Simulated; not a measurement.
**Molecular dynamics, with input and output: H₁₅NO₆ (part 5 of 5)**

The same run, continued: H₁₅NO₆ (disordered cell, 22 atoms in the cell); DFT PBE-D3(BJ), scalar-relativistic, plane waves, PAW, no spin polarisation; cutoff 420 eV, 1×1×1 k-mesh, Fermi–Dirac smearing of 0.05 eV. It belongs to a series of runs on one base structure; here: dynamics from the start.

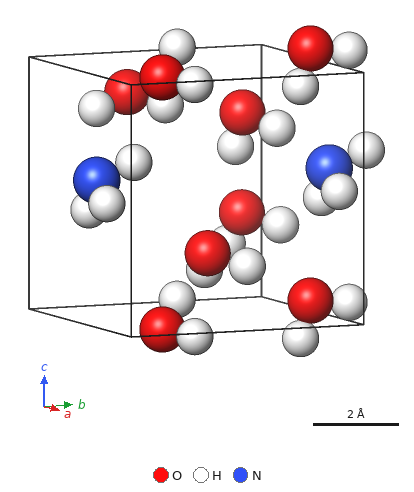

**Figure 1.** The geometry at step 300 of the log (spheres-only view of the cell of the calculation, seen slightly off an axis).

Input file:
```yaml
crystal:
  lattice:
    - [6.02765, 0.0, 0.0]
    - [0.0, 6.02765, 0.0]
    - [0.0, 0.0, 6.02765]
  atoms:
    - { symbol: O, position: [0.22258408, 0.92794058, 0.32839705] }
    - { symbol: H, position: [0.28034665, 1.06278847, 0.26277169] }
    - { symbol: H, position: [0.09351113, 0.88242669, 0.23360544] }
    - { symbol: O, position: [0.13386467, 0.4122121, 0.88968681] }
    - { symbol: H, position: [0.22354094, 0.54130439, 0.83257437] }
    - { symbol: H, position: [0.19316189, 0.28650799, 0.80843401] }
    - { symbol: O, position: [0.3412178, 0.76826159, 0.74079572] }
    - { symbol: H, position: [0.50194315, 0.7961497, 0.7187724] }
    - { symbol: H, position: [0.2827443, 0.81635718, 0.59588671] }
    - { symbol: O, position: [0.52487299, 0.49116039, 0.29416031] }
    - { symbol: H, position: [0.64665721, 0.59873611, 0.30135856] }
    - { symbol: H, position: [0.39833753, 0.58531374, 0.25592623] }
    - { symbol: O, position: [0.72110593, 0.21676264, -0.00386443] }
    - { symbol: H, position: [0.6347985, 0.31524583, 0.09627057] }
    - { symbol: H, position: [0.85793381, 0.30020145, -0.03479397] }
    - { symbol: O, position: [0.87034605, 0.79793852, 0.10693227] }
    - { symbol: H, position: [0.8039584, 0.93956432, 0.05348375] }
    - { symbol: H, position: [0.91041857, 0.71265836, -0.02383491] }
    - { symbol: "N", position: [0.73104273, -0.02885693, 0.59147196] }
    - { symbol: H, position: [0.68876315, 0.10537204, 0.68877987] }
    - { symbol: H, position: [0.90096111, -0.02840876, 0.582578] }
    - { symbol: H, position: [0.68063362, 0.00548422, 0.43276019] }
basis:
  ecutwfc: 420.0
kpoints:
  mp_grid: { grid: [1, 1, 1] }
hamiltonian:
  xc: pbe
  dispersion: d3bj
scf:
  occupations: { method: fermi_dirac, width: 0.05 }
  lower_state_search: "off"
md:
  timestep: 0.75
  n_steps: 300
  ensemble: nvt_langevin
  temperature: 400.0
  initial_velocities: maxwell_boltzmann
  seed: 403735
  friction: 0.02
```

Run as:
```bash
dft run input.yaml --threads 1 --pin off --max-ram 3072MiB --backend cpu --events-out ev --progress --plain --runs-dir out
```

Results in brief:

- outcome: finished
- mean temperature over the second half: 410 K
- trajectory: 300 steps, 225 fs
- ensemble: nvt_langevin
- temperature in the input: 400.0 K
- time step: 0.75 fs
- electrons treated: 56
- potential energy (free energy of the electrons) (last step): −4030.1814 eV
- Fermi energy (last step): −0.375 eV
- largest force (length of the vector) (last step): 2.597 eV/Å
- hardware: 1 thread of Arm Neoverse V1, 24 GiB of memory available, shared host
- wall time: 6.4 min
- peak memory: 0.33 GiB

The k-point mesh may be coarse for a cell of this size, so the results may not be converged. So short a trajectory is not equilibrated. The logged temperature at the start can lie below the typed one, since it is counted over all degrees of freedom.
